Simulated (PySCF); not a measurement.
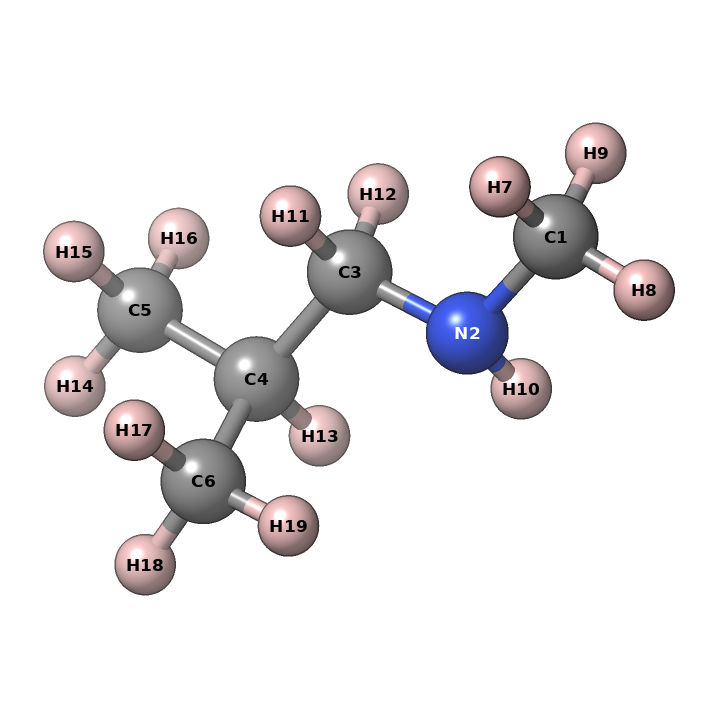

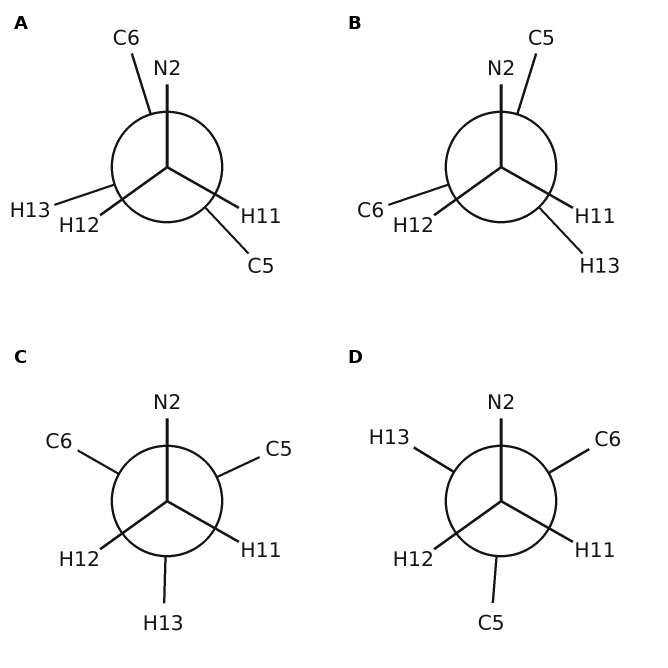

Depth is shown by fading: the farther an atom, the more it takes the colour of the background. Bonds that would overlap in a projection are set slightly apart. Computed geometry: PBE0-D3(BJ)/def2-SVP optimisation. No frequency run is at hand to confirm it as a minimum.

> Which Newman projection shows the view along C3–C4, with C3 in front?

D. The torsion angle N2–C3–C4–C5 is −175°, antiperiplanar (anti).

The PBE0-D3(BJ)/def2-SVP geometry optimisation behind this (19 atoms in its input) needed 34 s (wall time) on one thread (processor not recorded).
